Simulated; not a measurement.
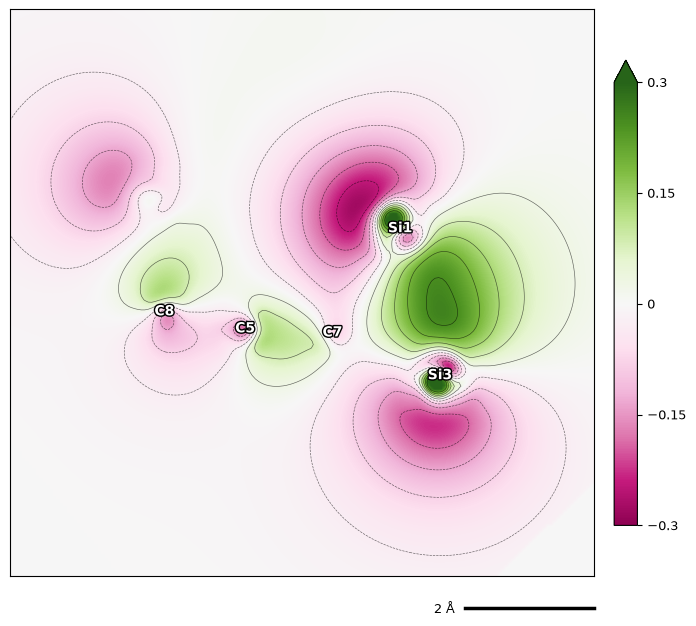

C₄Si₄ (charge −1, doublet). The HOMO (α) on the plane of atoms Si1, C7 and C5 (values in Å⁻³ᐟ²; the overall sign is arbitrary).

Geometry: r2SCAN-D4/def2-SVPD.

Theory: UKS PBE0-D4/def2-TZVPD.

```xyz
8

Si   -1.5407    1.0329    0.7045
Si    0.9541   -1.9865    0.4302
Si   -0.6563    2.9964   -0.2444
Si   -1.7059   -1.1918   -0.5217
C     1.2010    0.5396    0.0891
C    -0.4262   -2.3656   -0.6026
C     0.2277    1.4739    0.0925
C     1.9463   -0.4990    0.0525
```

### Describe this orbital and give its energy.

By Hirshfeld shares it lies mainly on Si1 (about 30 %), Si3 (about 25 %), Si4 (about 15 %), Si2 (about 10 %) and C6 (about 10 %). Its energy is −1.71 eV.

Cost: the PBE0-D4/def2-TZVPD single point behind this (8 atoms in its input) took 93 s on 4 threads of Arm Neoverse V2. The host was shared with other jobs. The program was a development build.
